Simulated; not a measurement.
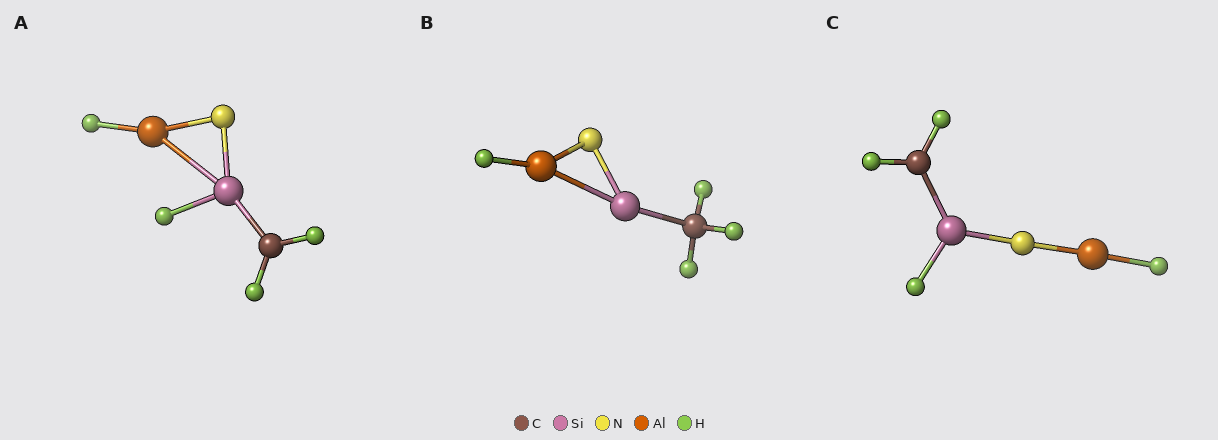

3 stationary structures of one formula. Geometries: PBE-D4/def2-SVP. Electronic energies: PBE-D4/def2-SVP, without zero-point energy. No frequency run is at hand to confirm each as a minimum. Each is one conformer, not always the lowest.

**Which is lowest in energy, and by how much?**

B is lowest (Cs); C lies 12.8 kcal/mol above it (Cs), A lies 24.3 kcal/mol above it (Cs).

Time and hardware: 3 timed runs behind this (inputs of 8 atoms) took 12 to 15 s of wall time each, on 2 threads of Intel Xeon 6975P-C. The hosts were shared, and the program was a development build.
